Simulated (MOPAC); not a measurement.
# HfH3S3Cl: saddle-point search (part 1 of 2)

- system: HfH3S3Cl, SMILES [SH][Hf]([SH])([SH])[Cl]
- method: PM6-D3H4, closed shell, dispersion D3H4 (MOPAC 23.2.5)

The geometry was optimised with PM6-D3H4.

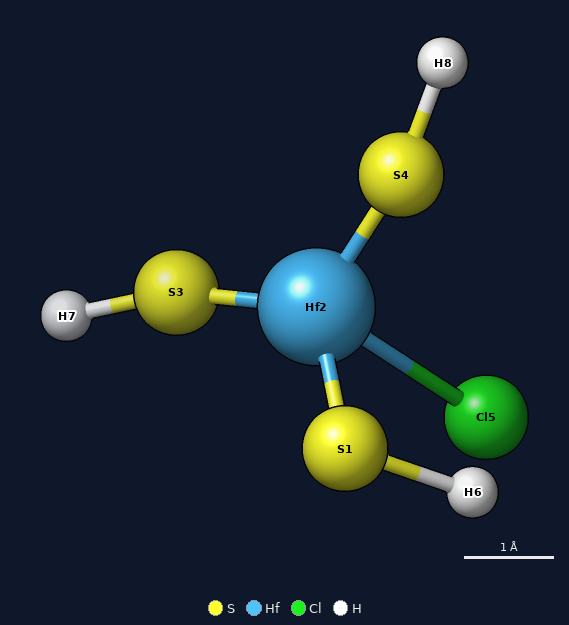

Fig. 1: The starting structure (ball-and-stick view, seen at a tilt; atoms are numbered from 1 in the order of the input). Sticks mark near contacts. Bond lengths as drawn: Cl–Hf 2.80 Å, Hf–S 1.82 to 1.85 Å and H–S 1.37 to 1.64 Å.

Input (mol.mop):
```
PM6-D3H4 TS CYCLES=150 GNORM=0.1 AUX(PRECISION=6) T=10M THREADS=1
ClH3HfS3 charge 0

S -0.768914 1 0.494651 1 1.153855 1
Hf 0.007973 1 -0.470615 1 -0.224531 1
S -0.509603 1 -0.067454 1 -1.925205 1
S 1.580932 1 -1.366249 1 0.079001 1
Cl -1.767013 1 -2.305903 1 0.932167 1
H -1.398174 1 -0.665521 1 2.131020 1
H -1.128714 1 0.518066 1 -2.999792 1
H 2.799059 1 -1.992225 1 0.008413 1
```

Command:
```bash
mopac mol.mop
```

The program's output:
```
MOPAC v23.2.5
PM6-D3H4 CALCULATION RESULTS

 *  PM6-D3H4   - CORRECT DISPERSION AND HYDROGEN BOND TERMS USING THE D3H4 METHOD
 *  TS         - USE EF ROUTINE FOR TS SEARCH
 *  THREADS=1  - MULTI-THREADING NOT USED
 *  CYCLES=    - DO A MAXIMUM OF 150 STEPS
 *  GNORM      - EXIT WHEN GRADIENT NORM DROPS BELOW 0.100
 *  AUX        - OUTPUT AUXILIARY INFORMATION
PM6-D3H4 TS CYCLES=150 GNORM=0.1 AUX(PRECISION=6) T=10M THREADS=1
 ClH3HfS3 charge 0

   ATOM   CHEMICAL          X               Y               Z
  NUMBER   SYMBOL      (ANGSTROMS)     (ANGSTROMS)     (ANGSTROMS)

     1       S         -0.76891400  *   0.49465100  *   1.15385500  *
     2      Hf          0.00797300  *  -0.47061500  *  -0.22453100  *
     3       S         -0.50960300  *  -0.06745400  *  -1.92520500  *
     4       S          1.58093200  *  -1.36624900  *   0.07900100  *
     5      Cl         -1.76701300  *  -2.30590300  *   0.93216700  *
     6       H         -1.39817400  *  -0.66552100  *   2.13102000  *
     7       H         -1.12871400  *   0.51806600  *  -2.99979200  *
     8       H          2.79905900  *  -1.99222500  *   0.00841300  *

          CARTESIAN COORDINATES

    NO.       ATOM           X           Y           Z

     1         S         -0.7689      0.4947      1.1539
     2        Hf          0.0080     -0.4706     -0.2245
     3         S         -0.5096     -0.0675     -1.9252
     4         S          1.5809     -1.3662      0.0790
     5        Cl         -1.7670     -2.3059      0.9322
     6         H         -1.3982     -0.6655      2.1310
     7         H         -1.1287      0.5181     -2.9998
     8         H          2.7991     -1.9922      0.0084

           Empirical Formula: H3 S3 Hf Cl  =     8 atoms

      MOLECULAR POINT GROUP   :   C1

      RHF CALCULATION, NO. OF DOUBLY OCCUPIED LEVELS = 16

          Transition state refinement using EF

          HESSIAN CALCULATED NUMERICALLY

 CYCLE:     1 TIME:   0.336 TIME LEFT:  9.99M  GRAD.:    16.449 HEAT: -818.6627
 CYCLE:     2 TIME:   0.016 TIME LEFT:  9.99M  GRAD.:     6.306 HEAT: -818.8227
 CYCLE:     3 TIME:   0.031 TIME LEFT:  9.99M  GRAD.:     7.458 HEAT: -819.4740
 CYCLE:     4 TIME:   0.023 TIME LEFT:  9.99M  GRAD.:    21.776 HEAT: -819.8004
 CYCLE:     5 TIME:   0.016 TIME LEFT:  9.99M  GRAD.:    29.289 HEAT: -819.8931
 CYCLE:     6 TIME:   0.023 TIME LEFT:  9.99M  GRAD.:    15.820 HEAT: -820.2500
 CYCLE:     7 TIME:   0.016 TIME LEFT:  9.99M  GRAD.:    12.094 HEAT: -820.7232
 CYCLE:     8 TIME:   0.039 TIME LEFT:  9.99M  GRAD.:    18.446 HEAT: -820.9159
 CYCLE:     9 TIME:   0.031 TIME LEFT:  9.99M  GRAD.:    14.078 HEAT: -821.1001
 CYCLE:    10 TIME:   0.016 TIME LEFT:  9.99M  GRAD.:     6.370 HEAT: -821.2191
 CYCLE:    11 TIME:   0.016 TIME LEFT:  9.99M  GRAD.:    12.050 HEAT: -821.2264
 CYCLE:    12 TIME:   0.016 TIME LEFT:  9.99M  GRAD.:     3.573 HEAT: -821.2823
 CYCLE:    13 TIME:   0.016 TIME LEFT:  9.99M  GRAD.:     3.566 HEAT: -821.3015
 CYCLE:    14 TIME:   0.016 TIME LEFT:  9.99M  GRAD.:     1.573 HEAT: -821.3160
 CYCLE:    15 TIME:   0.016 TIME LEFT:  9.99M  GRAD.:     0.522 HEAT: -821.3224
 CYCLE:    16 TIME:   0.016 TIME LEFT:  9.99M  GRAD.:     0.402 HEAT: -821.3237
 CYCLE:    17 TIME:   0.016 TIME LEFT:  9.99M  GRAD.:     0.264 HEAT: -821.3242
 CYCLE:    18 TIME:   0.016 TIME LEFT:  9.99M  GRAD.:     0.126 HEAT: -821.3243
 CYCLE:    19 TIME:   0.008 TIME LEFT:  9.99M  GRAD.:     0.084 HEAT: -821.3243

     GRADIENT =  0.08430 IS LESS THAN CUTOFF =  0.10000

 -------------------------------------------------------------------------------
 PM6-D3H4 TS CYCLES=150 GNORM=0.1 AUX(PRECISION=6) T=10M THREADS=1
 ClH3HfS3 charge 0

     GEOMETRY OPTIMISED USING EIGENVECTOR FOLLOWING (TS).
     SCF FIELD WAS ACHIEVED

                              PM6-D3H4 CALCULATION

          FINAL HEAT OF FORMATION =       -821.32434 KCAL/MOL =   -3436.42102 KJ/MOL

          COSMO AREA              =        156.67 SQUARE ANGSTROMS
          COSMO VOLUME            =        157.53 CUBIC ANGSTROMS

          GRADIENT NORM           =          0.08430          =       0.02980 PER ATOM
          IONIZATION POTENTIAL    =          8.304206 EV
          HOMO LUMO ENERGIES (EV) =         -8.304 -2.239
          NO. OF FILLED LEVELS    =         16
          MOLECULAR WEIGHT        =        313.1467         POINT GROUP:  C1

          MOLECULAR DIMENSIONS (Angstroms)

            Atom       Atom       Distance
            H     8    H     7     5.49750
            H     6    H     7     4.05531
            S     1   Cl     5     3.31681

          SCF CALCULATIONS        =         46

          WALL-CLOCK TIME         =      0.687 SECONDS
          COMPUTATION TIME        =      0.661 SECONDS

   ATOM   CHEMICAL          X               Y               Z
  NUMBER   SYMBOL      (ANGSTROMS)     (ANGSTROMS)     (ANGSTROMS)

     1       S         -0.64448146  *   0.71259368  *   1.12044137  *
     2      Hf         -0.01161716  *  -0.49026664  *  -0.15072343  *
     3       S         -0.65797483  *  -0.03466116  *  -1.81810973  *
     4       S          1.57256777  *  -1.40290744  *  -0.01837526  *
     5      Cl         -1.74143230  *  -2.41333027  *   0.77743065  *
     6       H         -1.34996732  *  -0.70536098  *   1.99036157  *
     7       H         -0.86813430  *   0.17917974  *  -3.15764142  *
     8       H          2.78144350  *  -1.92222506  *   0.37607828  *

                             CARTESIAN COORDINATES

   1    S       -0.644481462     0.712593676     1.120441370
   2   Hf       -0.011617165    -0.490266642    -0.150723427
   3    S       -0.657974831    -0.034661164    -1.818109727
   4    S        1.572567775    -1.402907437    -0.018375263
   5   Cl       -1.741432302    -2.413330269     0.777430645
   6    H       -1.349967317    -0.705360980     1.990361567
   7    H       -0.868134300     0.179179737    -3.157641417
   8    H        2.781443503    -1.922225065     0.376078282

           Empirical Formula: H3 S3 Hf Cl  =     8 atoms

      MOLECULAR POINT GROUP   :   C1

                  EIGENVALUES
 -31.49117 -31.11257 -28.63253 -25.59002 -16.46014 -15.41673 -13.97228 -13.38863
 -12.62147 -12.30605 -12.12455 -11.32524 -10.16005  -9.88595  -9.48182  -8.30421
  -2.23921  -1.72974  -0.95250  -0.88622  -0.64114  -0.44633  -0.04330   1.13850
   1.21797   1.26081   1.42955   1.54836   1.87128   2.28011   2.29734   2.32108
   2.40639   2.51145   2.58612   2.70059   2.71546   2.82691   3.03402   3.05402
  18.08710  18.22247  18.43597  91.76001  91.85520  91.86716  92.26063  92.32488

              NET ATOMIC CHARGES AND DIPOLE CONTRIBUTIONS

  ATOM NO.   TYPE          CHARGE      No. of ELECS.   s-Pop       p-Pop       d-Pop
    1          S           0.336417        5.6636     1.77242     3.83341     0.05776
    2         Hf          -1.881392        5.8814     0.89611     0.91296     4.07233
    3          S           0.597875        5.4021     1.66561     3.62466     0.11186
    4          S           0.645749        5.3543     1.66510     3.57605     0.11311
    5         Cl          -0.276192        7.2762     1.98224     5.29102     0.00293
    6          H           0.422435        0.5776     0.57756
    7          H           0.081491        0.9185     0.91851
    8          H           0.073616        0.9264     0.92638
 DIPOLE           X         Y         Z       TOTAL
 POINT-CHG.     2.266     2.292    -0.201     3.229
 HYBRID         0.549    -0.216    -0.188     0.619
 SUM            2.816     2.076    -0.389     3.520

          ATOMIC ORBITAL ELECTRON POPULATIONS

     Atom    s        px        py        pz      x^2-y^2     xz        z^2       yz        xy
    1  S   1.77242   1.37548   1.23903   1.21891   0.01284   0.00540   0.00925   0.01964   0.01062
    2 Hf   0.89611   0.30674   0.28900   0.31721   0.86142   0.87530   0.75677   0.84099   0.73785
    3  S   1.66561   1.26618   1.33678   1.02171   0.00487   0.01483   0.07380   0.01488   0.00348
    4  S   1.66510   1.04913   1.17826   1.34865   0.03626   0.02365   0.01334   0.00753   0.03233
    5 Cl   1.98224   1.76112   1.67492   1.85498   0.00105   0.00032   0.00036   0.00073   0.00047
    6  H   0.57756
    7  H   0.91851
    8  H   0.92638

 *                    *
 * JOB ENDED NORMALLY *
 *                    *

 TOTAL JOB TIME:             0.69 SECONDS

 == MOPAC DONE ==
```

Trajectory as extended XYZ (Å, eV, eV/Å), 19 frames, from step=0 to step=18:
```
8
Properties=species:S:1:pos:R:3:forces:R:3 step=0 energy=-35.50058
S    -0.7689    0.4947    1.1539   -0.1877  -0.1029   0.1912
Hf    0.0080   -0.4706   -0.2245   -0.0020  -0.0461   0.0131
S    -0.5096   -0.0675   -1.9252   -0.0336   0.0301   0.0555
S     1.5809   -1.3662    0.0790   -0.1296   0.0058   0.0184
Cl   -1.7670   -2.3059    0.9322    0.0053  -0.2458  -0.2517
H    -1.3982   -0.6655    2.1310    0.3067   0.4076   0.0415
H    -1.1287    0.5181   -2.9998    0.0098  -0.0026  -0.1066
H     2.7991   -1.9922    0.0094    0.0313  -0.0461   0.0385
8
Properties=species:S:1:pos:R:3:forces:R:3 step=1 energy=-35.50751
S    -0.7441    0.5350    1.1567    0.0302   0.0268   0.0233
Hf   -0.0014   -0.4699   -0.2163   -0.0908   0.0246   0.0603
S    -0.5207   -0.0742   -1.9212   -0.0844   0.0379   0.0204
S     1.5737   -1.3689    0.0803   -0.0375  -0.0133  -0.0284
Cl   -1.7607   -2.3255    0.9113    0.0094  -0.0873  -0.1043
H    -1.3627   -0.7094    2.0960    0.1293   0.0581  -0.0020
H    -1.1088    0.4988   -3.0234    0.0543  -0.0422  -0.0332
H     2.7945   -1.9967    0.0351   -0.0104  -0.0046   0.0640
8
Properties=species:S:1:pos:R:3:forces:R:3 step=2 energy=-35.53576
S    -0.7051    0.5980    1.1558    0.0944  -0.0434  -0.0350
Hf   -0.0158   -0.4737   -0.2007   -0.0205   0.0616   0.0821
S    -0.5463   -0.0854   -1.9068   -0.1249   0.0708   0.0066
S     1.5654   -1.3744    0.0792   -0.0299  -0.0187  -0.0680
Cl   -1.7481   -2.3546    0.8635   -0.0170  -0.1028  -0.1060
H    -1.3048   -0.7207    2.0734    0.0704   0.0786   0.0208
H    -1.0772    0.4673   -3.0498    0.0720  -0.0818   0.0236
H     2.7935   -1.9921    0.0895   -0.0444   0.0357   0.0759
8
Properties=species:S:1:pos:R:3:forces:R:3 step=3 energy=-35.54991
S    -0.6173    0.7134    1.1531    0.1142  -0.4948  -0.2342
Hf   -0.0348   -0.4795   -0.1662    0.3234   0.2900  -0.1027
S    -0.6078   -0.1123   -1.8702   -0.1790   0.1828  -0.0383
S     1.5599   -1.3773    0.0670    0.0380  -0.0955  -0.0843
Cl   -1.7443   -2.4093    0.7609   -0.0179  -0.0442  -0.0318
H    -1.2412   -0.7349    2.0169   -0.1616   0.1639   0.2625
H    -1.0398    0.3686   -3.0924    0.1212  -0.1721   0.1978
H     2.8053   -1.9598    0.2168   -0.2382   0.1700   0.0310
8
Properties=species:S:1:pos:R:3:forces:R:3 step=4 energy=-35.55393
S    -0.6004    0.6480    1.1656   -0.2016   0.4631   0.1802
Hf   -0.0118   -0.4636   -0.1841   -0.1260  -0.4629   0.1290
S    -0.6423   -0.1023   -1.8661   -0.0578   0.1405  -0.2797
S     1.5679   -1.3635    0.0715    0.6339  -0.2993  -0.0974
Cl   -1.7734   -2.3831    0.7603    0.1121   0.1175   0.1117
H    -1.2746   -0.7781    2.0380   -0.0257  -0.1263  -0.2035
H    -1.0907    0.2501   -3.1266    0.1404  -0.0465   0.2714
H     2.8106   -1.9311    0.3520   -0.4753   0.2139  -0.1115
8
Properties=species:S:1:pos:R:3:forces:R:3 step=5 energy=-35.56941
S    -0.5783    0.7331    1.1547   -0.0410  -0.3177  -0.1512
Hf   -0.0113   -0.4768   -0.1484    0.2097   0.1163  -0.1303
S    -0.6790   -0.1164   -1.8258   -0.1231   0.1142   0.0389
S     1.5810   -1.3824    0.0375    0.0827  -0.0892  -0.0086
Cl   -1.7617   -2.4006    0.6817   -0.0162  -0.0956   0.1283
H    -1.3155   -0.7225    1.9835   -0.0583   0.1514   0.1031
H    -1.1167    0.1628   -3.1025    0.2109  -0.0297   0.1218
H     2.8094   -1.9124    0.3986   -0.2646   0.1503  -0.1021
8
Properties=species:S:1:pos:R:3:forces:R:3 step=6 energy=-35.58993
S    -0.6004    0.7067    1.1496   -0.0581   0.0481  -0.0012
Hf   -0.0116   -0.4736   -0.1582    0.0786  -0.1610   0.1181
S    -0.6568   -0.0962   -1.8342   -0.1739   0.1401  -0.2705
S     1.5714   -1.3871    0.0360    0.0212   0.0071  -0.1362
Cl   -1.7535   -2.4033    0.7294    0.0028   0.0145   0.0962
H    -1.3492   -0.7194    1.9841   -0.0138  -0.0198  -0.0293
H    -1.0614    0.2050   -3.1200    0.1658  -0.0452   0.1985
H     2.7965   -1.9234    0.3483   -0.0226   0.0163   0.0244
```
